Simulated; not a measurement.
**Lattice dynamics of ZrSi (model cell, started as rocksalt type)**

Aim: the vibrations of ZrSi (model cell, started as rocksalt type), their spectra, and whether the structure is stable.

Calculated with an electronic-structure code; DFT PBEsol, scalar-relativistic, plane waves, PAW; PAW set soft_1.

The structure was built from a prototype and need not be the compound's stable phase.

### 1. Set-up

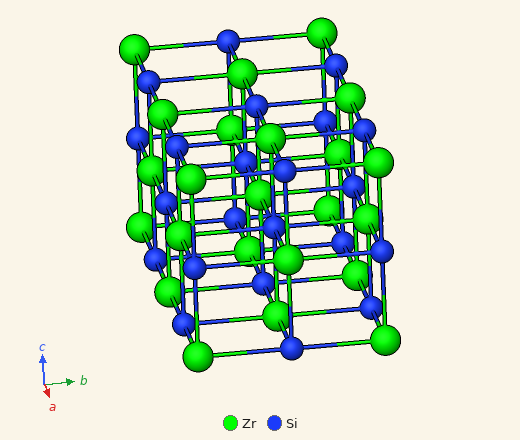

Start, viewed slightly off an axis; zirconium green, silicon blue. 2×1×1 cells are drawn. This picture shows the conventional cell, with its axes. Some periodic images of atoms are drawn too.

### 2. Relaxation

The cell and atoms are relaxed, since residual forces and stress would shift the frequencies.

input.yaml reads:

```yaml
crystal:
  lattice:
    - [0.0, 2.67, 2.67]
    - [2.67, 0.0, 2.67]
    - [2.67, 2.67, 0.0]
  atoms:
    - { symbol: Zr, position: [0.0, 0.0, 0.0] }
    - { symbol: Si, position: [0.5, 0.5, 0.5] }
kpoints:
  mp_grid: { grid: [14, 14, 14] }
hamiltonian:
  xc: pbesol
  pseudopotentials: { kind: paw, paw: { folder: soft_1 }, xc_functional: pbe }
scf:
  occupations: { method: gaussian, width: 0.1 }
output:
  forces: true
  stress: true
  eigenvalues: true
relax:
  adjacent_minimum: "off"
  f_tol: 0.005
  max_steps: 80
  cell: { stress_tol: 0.05 }
```

Started as:

```bash
$ dft run input.yaml --threads 4 --pin off --max-ram 10240MiB --backend cpu --events-out ev --progress --plain --runs-dir out
```

Numbers of over 12 decimals in the logs are rounded to 6 here.

Output:

```text
Engine: dft, aarch64-unknown-linux-gnu
Pseudopotentials: kind: paw
Pseudopotential: Zr, paw, valence charge 12, recommended cutoff 420 eV (normal), soft_1/Zr.paw
Pseudopotential: Si, paw, valence charge 4, recommended cutoff 420 eV (normal), soft_1/Si.paw
Functional definition: PBEsol
  exchange = pbesol_x
  correlation = pbesol_c
Crystal: 2 atoms, lattice volume = 38.068 Å³
Basis set: ecut = 420 eV, 725 PW (Γ), exchange–correlation on 54×54×54 points (8 copies of the dense FFT grid, shifted against one another)
Bands: 12, of which v1, the nominal top of the filled ones, is band 8 counted from 1 (7 counted from 0)
Symmetry: 48 space group operations
Space group: Fm-3m (ITA 225), of the structure as read, at distance tolerance 3.4e-5 Å
k-points: 104 of 2744
Non-local potential: Zr, projectors of the file, l = 0: 3, l = 1: 2, l = 2: 2, l = 3: 1
Non-local potential: Si, projectors of the file, l = 0: 2, l = 1: 2, l = 2: 1
PAW form: soft (Blöchl's): semilocal exchange-correlation on the pseudo side does not see the compensation charge
PAW frozen core: Zr, regenerated for the run's functional, and the local potential with it (the file was generated under x = pbe(κ = 0.804, μ = 0.219515), c = pbe(β = 0.066725))
PAW frozen core: Si, regenerated for the run's functional, and the local potential with it (the file was generated under x = pbe(κ = 0.804, μ = 0.219515), c = pbe(β = 0.066725))
PAW one-centre angular grid: Zr, 590 points (default); XC on 64 Gauss nodes
PAW one-centre angular grid: Si, 110 points (default); XC on 64 Gauss nodes
Initial density: superposition of atomic densities (chi_scale 0.1, normalization cell, long waves kept (reshape's long-wave potential 0.00 eV rms))
Initial wavefunctions: pseudopotential atomic-orbital guess
Functional: x = pbesol(κ = 0.804, μ = 0.123457), c = pbesol(β = 0.046)
SCF iter   1: F=—  HF=-4751.730969 eV  |F-HF|=—  |Δ(HF+E_count)|=         —  Δρ=2.91e-2  dr2=3.31e-1  ethr=3.10e-3  ⟨swp⟩=5.2  Hψ=7562  notcnv=0
preconditioner: auto → Kerker (q_TF=auto, 2.361 Å⁻¹)  [metal: Δε(μ)=0.012 eV  Ē_g=6.621 eV  σ=0.100 eV  W_gap=0.07  n_scr=14 (ndim 8)  ℏωp=17.0 eV  f_vac=0.000  D(μ)=0.55/eV (n_scr^D=0)]
SCF iter   2: F=—  HF=-4751.658063 eV  |F-HF|=—  |Δ(HF+E_count)|=   7.29e-2  Δρ=1.61e-2  dr2=7.46e-2  ethr=2.07e-3  ⟨swp⟩=2.0  Hψ=2423  notcnv=0
SCF iter   3: F=—  HF=-4751.647239 eV  |F-HF|=—  |Δ(HF+E_count)|=   1.08e-2  Δρ=3.44e-3  dr2=2.53e-3  ethr=4.66e-4  ⟨swp⟩=2.4  Hψ=2013  notcnv=0
SCF iter   4: F=—  HF=-4751.647333 eV  |F-HF|=—  |Δ(HF+E_count)|=   9.41e-5  Δρ=3.32e-4  dr2=3.07e-5  ethr=1.58e-5  ⟨swp⟩=1.3  Hψ=1294  notcnv=0
SCF iter   5: F=—  HF=-4751.647335 eV  |F-HF|=—  |Δ(HF+E_count)|=   1.29e-6  Δρ=7.01e-5  dr2=1.79e-6  ethr=1.92e-7  ⟨swp⟩=2.6  Hψ=1988  notcnv=0
SCF iter   6: F=—  HF=-4751.647334 eV  |F-HF|=—  |Δ(HF+E_count)|=   2.92e-7  Δρ=1.64e-5  dr2=1.29e-7  ethr=1.12e-8  ⟨swp⟩=2.4  Hψ=1767  notcnv=0
SCF iter   7: F=-4751.647334 eV  HF=-4751.647334 eV  |F-HF|=4.10e-10  |Δ(HF+E_count)|=   2.11e-8  Δρ=2.02e-6  dr2=5.08e-10  ethr=6.25e-10  ⟨swp⟩=4.0  Hψ=3817  notcnv=0
SCF 1 converged in 7 iterations: F = -4751.647334 eV  dr2 = 5.08e-10
  greatest PAW one-centre occupation: 0.995 electrons in one spin orbital (limit 2), on the Zr atom at site 0 (counted from 0), in its partial waves of l = 0
relax step   1: F+E_penalty+E_count = -4751.64733441 eV  Δ(F+E_penalty+E_count) = +0.000e0 eV  max|allowed force component| = 8.875e-31 eV/Å  Δτ_max = 0.0000 Å  P = +0.114 GPa  Ω = 38.068 Å³  (7 SCF iters, dr2 threshold 1.00e-7 eV, accepted)
Crystal: 2 atoms, lattice volume = 38.133 Å³
Initial density: handed on by an earlier stage of this run
Initial wavefunctions: those handed on with the density
iter 1 solved again at ethr=3.41e-9 eV; its pass at ethr=3.10e-3 eV (dr2=5.46e-7 eV) is discarded
SCF iter   1: F=—  HF=-4751.647339 eV  |F-HF|=—  |Δ(HF+E_count)|=         —  Δρ=3.81e-5  dr2=5.68e-7  ethr=3.41e-9  ⟨swp⟩=2.0  Hψ=8666  notcnv=0
preconditioner: auto → Kerker (q_TF=auto, 2.361 Å⁻¹)  [metal: Δε(μ)=0.014 eV  Ē_g=6.418 eV  σ=0.100 eV  W_gap=0.08  n_scr=14 (ndim 8)  ℏωp=17.0 eV  f_vac=0.000  D(μ)=0.54/eV (n_scr^D=0)]
SCF iter   2: F=—  HF=-4751.647337 eV  |F-HF|=—  |Δ(HF+E_count)|=   1.80e-6  Δρ=2.21e-5  dr2=1.74e-7  ethr=3.41e-9  ⟨swp⟩=1.2  Hψ=1331  notcnv=0
SCF iter   3: F=-4751.647337 eV  HF=-4751.647337 eV  |F-HF|=1.64e-9  |Δ(HF+E_count)|=   6.88e-8  Δρ=3.92e-6  dr2=6.73e-9  ethr=2.01e-10  ⟨swp⟩=3.0  Hψ=4719  notcnv=0
SCF 2 converged in 3 iterations: F = -4751.647337 eV  dr2 = 6.73e-9
relax step   2: F+E_penalty+E_count = -4751.64733704 eV  Δ(F+E_penalty+E_count) = -2.630e-6 eV  max|allowed force component| = 9.861e-31 eV/Å  Δτ_max = 0.0000 Å  P = -0.091 GPa  Ω = 38.133 Å³  energy of the carried Pulay correction = -1.925e-6 eV  (3 SCF iters, dr2 threshold 3.22e-8 eV, accepted)
Crystal: 2 atoms, lattice volume = 38.104 Å³
iter 1 solved again at ethr=4.73e-10 eV; its pass at ethr=3.10e-3 eV (dr2=7.57e-8 eV) is discarded
SCF iter   1: F=—  HF=-4751.647348 eV  |F-HF|=—  |Δ(HF+E_count)|=         —  Δρ=1.42e-5  dr2=8.01e-8  ethr=4.73e-10  ⟨swp⟩=2.0  Hψ=8677  notcnv=0
preconditioner: auto → Kerker (q_TF=auto, 2.361 Å⁻¹)  [metal: Δε(μ)=0.013 eV  Ē_g=6.421 eV  σ=0.100 eV  W_gap=0.07  n_scr=14 (ndim 8)  ℏωp=17.0 eV  f_vac=0.000  D(μ)=0.54/eV (n_scr^D=0)]
SCF iter   2: F=—  HF=-4751.647346 eV  |F-HF|=—  |Δ(HF+E_count)|=   1.69e-6  Δρ=7.94e-6  dr2=2.16e-8  ethr=4.73e-10  ⟨swp⟩=2.0  Hψ=1566  notcnv=0
SCF iter   3: F=-4751.647346 eV  HF=-4751.647346 eV  |F-HF|=1.02e-10  |Δ(HF+E_count)|=   1.10e-8  Δρ=1.20e-6  dr2=5.40e-10  ethr=1.28e-10  ⟨swp⟩=4.0  Hψ=3721  notcnv=0
SCF 3 converged in 3 iterations: F = -4751.647346 eV  dr2 = 5.40e-10
relax step   3: F+E_penalty+E_count = -4751.64734600 eV  Δ(F+E_penalty+E_count) = -8.963e-6 eV  max|allowed force component| = 1.997e-30 eV/Å  Δτ_max = 0.0000 Å  P = -0.000 GPa  Ω = 38.104 Å³  energy of the carried Pulay correction = -1.070e-6 eV  (3 SCF iters, dr2 threshold 2.05e-8 eV, accepted)
Initial wavefunctions: pseudopotential atomic-orbital guess (no wavefunctions were taken with the density)
iter 1 solved again at ethr=1.08e-8 eV; its pass at ethr=3.10e-3 eV (dr2=1.72e-6 eV) is discarded
SCF iter   1: F=—  HF=-4751.647349 eV  |F-HF|=—  |Δ(HF+E_count)|=         —  Δρ=1.28e-6  dr2=5.63e-10  ethr=1.08e-8  ⟨swp⟩=3.3  Hψ=11629  notcnv=0
SCF iter   2: F=—  HF=-4751.647347 eV  |F-HF|=—  |Δ(HF+E_count)|=   1.66e-6  Δρ=8.37e-7  dr2=2.53e-10  ethr=3.52e-12  ⟨swp⟩=2.4  Hψ=2192  notcnv=0
SCF iter   3: F=—  HF=-4751.647347 eV  |F-HF|=—  |Δ(HF+E_count)|=  2.18e-11  Δρ=2.01e-7  dr2=2.07e-11  ethr=1.58e-12  ⟨swp⟩=1.7  Hψ=1634  notcnv=0
SCF iter   4: F=-4751.647347 eV  HF=-4751.647347 eV  |F-HF|=1.82e-12  |Δ(HF+E_count)|=  4.55e-12  Δρ=8.87e-8  dr2=2.38e-12  ethr=1.00e-12  ⟨swp⟩=5.5  Hψ=5080  notcnv=0
SCF 4 converged in 4 iterations: F = -4751.647347 eV  dr2 = 2.38e-12
relax step   4: F+E_penalty+E_count = -4751.64734712 eV  Δ(F+E_penalty+E_count) = -1.117e-6 eV  max|allowed force component| = 7.642e-31 eV/Å  Δτ_max = 0.0000 Å  P = -0.000 GPa  Ω = 38.104 Å³  stress off target by 1.89e-4 GPa  SCF on the basis re-selected at this cell (its energy is not comparable with the rows above)  (4 SCF iters)
basis re-selected at this cell: Δ(F+E_penalty+E_count) = -1.117e-6 eV, ΔP = -0.000 GPa vs the last step (what re-selecting the basis moved, of the pressure what is left beyond the Pulay correction that the steps carried, after the strain that the cell walked since its last selection, with what the two solves' SCF thresholds leave and, on support functions, any second-order correction that the steps lacked; it is no m [...]
SCF converged after 4 iterations
Free energy (F): -4751.647347 eV
Harris-Foulkes:  -4751.647347 eV  (|F-HF|=1.82e-12)
Internal energy: -4751.644640 eV  (E = F + TS)
E sigma→0 (E₀):  -4751.645994 eV
Entropy (-TS):   -0.002707 eV (-1.354 meV/atom)
Fermi energy:    11.895237 eV
--- Per-component energies (eV) ---
  E_band       = -95.352257
  E_kinetic    = 358.133345
  E_local      = -698.610226  (includes V_loc(G=0)·N_el)
  E_nonlocal   = 99.861023
  E_hartree    = 237.054816
  E_xc         = -210.912863
  E_vxc        = -231.883854  (∫ρ·V_xc dr)
  E_paw        = -3407.603099  (= ΣΔE_a)
  E_vpaw       = -96.962159  (= ΣTr[D̂ρ^β])
  E_aug_tail   = 0.000017  (compensation charges beyond the density's cutoff)
  E_ewald      = -1129.764934
  E_core_change = 0.197282  (= ΣΔE_core)
  E_smearing   = -0.002707  (= −TS)
  E_closure    = 0.000000  (closes the sum)
  Σ components = -4751.647347   (vs F -4751.647347, Δ=0.00e0)
--- Forces (eV/Å), atoms counted from 1 ---
  atom   1  Zr     0.00000000    -0.00000000     0.00000000
  atom   2  Si     0.00000000    -0.00000000    -0.00000000
  max |Σ_I F_I| component: 1.97e-30 eV/Å
--- Stress (GPa, compression-positive) ---
       -0.000189      -0.000000      -0.000000
       -0.000000      -0.000189      -0.000000
       -0.000000       0.000000      -0.000189
  P = ⅓ Tr σ = -0.0002 GPa (-0.002 kbar)
--- Band table (eV; the first three rows and the last of 104) ---
  k-point 0: bands = [... 4 lower, 2.2277, 11.9000, 11.9000, 11.9000, 12.5782, 12.5782, 14.3335, 14.3335]
  k-point 1: bands = [... 4 lower, 2.3198, 11.6476, 11.8705, 11.8705, 12.3268, 12.3268, 14.2953, 14.8125]
  k-point 2: bands = [... 4 lower, 2.5907, 10.9918, 11.4237, 11.4237, 12.3880, 12.3880, 14.2263, 15.7829]
  k-point 103: bands = [... 4 lower, 4.7569, 9.2497, 9.3590, 9.7708, 14.0463, 14.7569, 14.8712, 15.3947]
--- Relaxed structure (3 steps of the walk, 3 accepted, 1 SCFs on fresh bases) ---
  F+E_penalty+E_count = -4751.64734712 eV   max|allowed force component| = 7.642e-31 eV/Å   (the final SCF, on the basis selected at the relaxed cell)
  cell:  # Å, volume = 38.1041 Å³
    - [0, 2.670837, 2.670837]
    - [2.670837, 0, 2.670837]
    - [2.670837, 2.670837, 0]
  atoms:
    - { symbol: Zr, position: [0, 0, 0] }
    - { symbol: Si, position: [0.5, 0.5, 0.5] }
```

Run time: 2.7 s. Hardware: 4 threads of Arm Neoverse V2, shared host; peak memory 0.36 GiB; 9.4 s of CPU time.

Little changed from the start: no atom moved by 0.005 Å and no cell edge by 0.1 %.

Numbers from this step:

```
pressure          : -1.89e-4 GPa
volume per atom   : 19.05 Å³
gap on the k-mesh : 0 eV
```

In this step the volume went from 19.03 to 19.05 Å³/atom.

### 3. Relaxing to small forces for the phonons

Phonons need a cell at rest on their own settings, so the relaxation is repeated with tight tolerances on forces and stress on the k mesh and occupations of the first response run.

input.yaml, the sections that differ from step 2:

```yaml
crystal:
  lattice:
    - [0.0, 2.6708369665, 2.6708369665]
    - [2.6708369665, 0.0, 2.6708369665]
    - [2.6708369665, 2.6708369665, 0.0]
  atoms:
    - { symbol: Zr, position: [0.0, 0.0, 0.0] }
    - { symbol: Si, position: [0.5, 0.5, 0.5] }
kpoints:
  mp_grid: { grid: [16, 16, 16] }
scf:
  occupations: { method: methfessel_paxton, width: 0.2 }
relax:
  adjacent_minimum: "off"
  f_tol: 0.001
  max_steps: 60
  cell: { stress_tol: 0.01 }
# hamiltonian, output: as in step 2
```

Output:

```text
[...]
Crystal: 2 atoms, lattice volume = 38.104 Å³
Basis set: ecut = 420 eV, 725 PW (Γ), exchange–correlation on 54×54×54 points (8 copies of the dense FFT grid, shifted against one another)
Bands: 12, of which v1, the nominal top of the filled ones, is band 8 counted from 1 (7 counted from 0)
Symmetry: 48 space group operations
[...]
k-points: 145 of 4096
[...]
k-point 144: bands = [... 4 lower, 4.7899, 9.2943, 9.2943, 9.6779, 14.4263, 14.4263, 14.8882, 15.3944]
--- Relaxed structure (1 steps of the walk, 1 accepted, 1 SCFs on fresh bases) ---
[...]
cell:  # Å, volume = 38.1041 Å³
    - [0.0, 2.6708369665, 2.6708369665]
    - [2.6708369665, 0.0, 2.6708369665]
    - [2.6708369665, 2.6708369665, 0.0]
  atoms:
    - { symbol: Zr, position: [0.0, 0.0, 0.0] }
    - { symbol: Si, position: [0.500000, 0.500000, 0.500000] }
[key lines of the parts left out:]
SCF converged after 5 iterations
Free energy (F): -4751.646445 eV
Fermi energy:    11.893996 eV
P = ⅓ Tr σ = 0.0053 GPa (0.053 kbar)
```

Wall time 2.2 s (4 threads); peak memory 0.38 GiB; 7.8 s of CPU time.

Little changed from the start: no atom moved by 0.005 Å and no cell edge by 0.1 %.

Numbers from this step:

```
pressure : 0.005264 GPa
```

The forces vanish by symmetry and the pressure is 0.005 GPa, within the tolerances set. The cell now holds 19.05 Å³/atom.

### 4. Zone-centre response

The zone centre comes first: it holds the modes that light can see, as far as symmetry allows. No field response is asked, since the mesh shows no gap.

input.yaml: that of step 3 with these lines changed.

```diff
@@ -16,9 +16,4 @@
 output:
-  forces: true
-  stress: true
   eigenvalues: true
-relax:
-  adjacent_minimum: "off"
-  f_tol: 0.001
-  max_steps: 60
-  cell: { stress_tol: 0.01 }
+phonons:
+  method: dfpt
```

Output:

```text
[...]
Crystal: 2 atoms, lattice volume = 38.104 Å³
Basis set: ecut = 420 eV, 725 PW (Γ), exchange–correlation on 54×54×54 points (8 copies of the dense FFT grid, shifted against one another)
Bands: 12, of which v1, the nominal top of the filled ones, is band 8 counted from 1 (7 counted from 0)
Symmetry: 48 space group operations
k-points: 349 of 4096 (irreducible under 8 space group operations, time reversal used)
[...]
SCF iter   1: F=—  HF=-4751.730282 eV  |F-HF|=—  |Δ(HF+E_count)|=         —  Δρ=2.91e-2  dr2=3.31e-1  ethr=3.10e-3  ⟨swp⟩=5.1  Hψ=24802  notcnv=0
[...]
SCF iter   9: F=-4751.646445 eV  HF=-4751.646445 eV  |F-HF|=9.09e-13  |Δ(HF+E_count)|=  8.19e-12  S|Δr|=    0.00e0  Δρ=3.35e-8  dr2=4.24e-13  ethr=1.00e-12  ⟨swp⟩=5.0  Hψ=15184  notcnv=0
SCF 1 converged in 9 iterations: F = -4751.646445 eV  dr2 = 4.24e-13
[...]
DFPT response loops at Γ: preconditioner auto → Kerker (q_TF=auto, 2.361 Å⁻¹) (partly filled bands, converged f_vac=0.000); β = 1.00, the filter's whole step (`scf.mixing.beta` (0.50) is not read by the response loops under this deck's `scf.mixing.preconditioner`; to damp them name `kerker` or `kerker_dos`, under which they read `scf.mixing.beta`, and type it under 1.00, their step now; both keys bind the ground state too); Broyden in place of MSR1
SCF converged after 9 iterations
[...]
Free energy (F): -4751.646445 eV
[...]
Internal energy: -4751.647012 eV  (E = F + TS)
E sigma→0 (E₀):  -4751.646587 eV
Entropy (-TS):   0.000568 eV (0.284 meV/atom)
Fermi energy:    11.893997 eV
[...]
--- Band table (eV; the first three rows and the last of 349) ---
  k-point 0: bands = [... 4 lower, 2.2280, 11.8996, 11.8996, 11.8996, 12.5777, 12.5777, 14.3340, 14.3340]
  k-point 1: bands = [... 4 lower, 2.2986, 11.7046, 11.8871, 11.8871, 12.3621, 12.3621, 14.3038, 14.7139]
  k-point 2: bands = [... 4 lower, 2.5073, 11.1828, 11.5667, 11.5667, 12.3271, 12.3271, 14.2419, 15.5191]
  k-point 348: bands = [... 4 lower, 4.7899, 9.2943, 9.2943, 9.6779, 14.4263, 14.4263, 14.8882, 15.3944]
--- Phonons (Γ-DFPT): 2 representative perturbations + reference, on 349 of 4096 k-points (Σ response iterations 6) ---
  k mesh reduced under 8 symmetry operations, with k and −k counted as one. Each operation leaves every solved perturbation unchanged. A smaller set is not used because it would not reduce the number of displacements times k-points to solve
  ASR residual: 1.265e-5 → 0.000e0 eV/Å²; symmetrization residual: 9.211e-8 eV/Å²
  ASR residual per site (eV/Å²): 1.80e-6 1.26e-5
  Γ frequencies (cm⁻¹): 0.00 0.00 0.00 361.97 361.97 361.97
  non-analytic LO–TO correction: not included (Born effective charges unavailable; polar crystals: no LO–TO splitting at Γ)
```

It took 9.3 s on 4 threads; peak memory 0.7 GiB; 34 s of CPU time.

Numbers from this step:

| Quantity | Value |
| --- | --- |
| sum-rule residual before enforcement | 1.26e-5 eV/Å² |
| point group | m-3m |
| highest optical mode at the zone centre (no LO-TO term) | 362.0 cm⁻¹ |
| lowest optical zone-centre mode | 362.0 cm⁻¹ |

Patterns of degenerate modes are one choice out of their space. The modes at Γ (shares of kinetic energy by element, %):

| mode | frequency (cm⁻¹) | symmetry | Zr % | Si % |
| --- | --- | --- | --- | --- |
| 1 | 0.0 | acoustic | 76 | 24 |
| 2 | 0.0 | acoustic | 76 | 24 |
| 3 | 0.0 | acoustic | 76 | 24 |
| 4 | 362.0 | T1u | 24 | 76 |
| 5 | 362.0 | T1u | 24 | 76 |
| 6 | 362.0 | T1u | 24 | 76 |

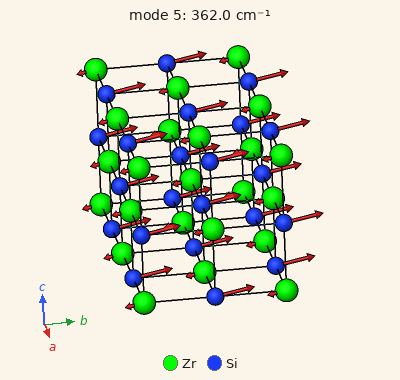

Displacement patterns of mode 5 at Γ; arrows are exaggerated. 2×1×1 conventional cells are drawn. Some periodic images of atoms are drawn too.

Before it was imposed, the acoustic sum rule was missed by 1.3e-5 eV/Å². Small misses are needed for a sound result but don't prove that mesh and cutoff are converged. The lowest optical mode is real, 362 cm⁻¹.

(Continued in part 2 of 2.)

[Logs are printed without paths, hosts, clocks, repeated set-up lines and the standing remarks that a program may print on its own settings, such as how far it seeks lower states.]

[Hosts, paths, dates, database ids (printed as entryN), source tags and the programs' standing remarks are cut or masked in the printed files.]
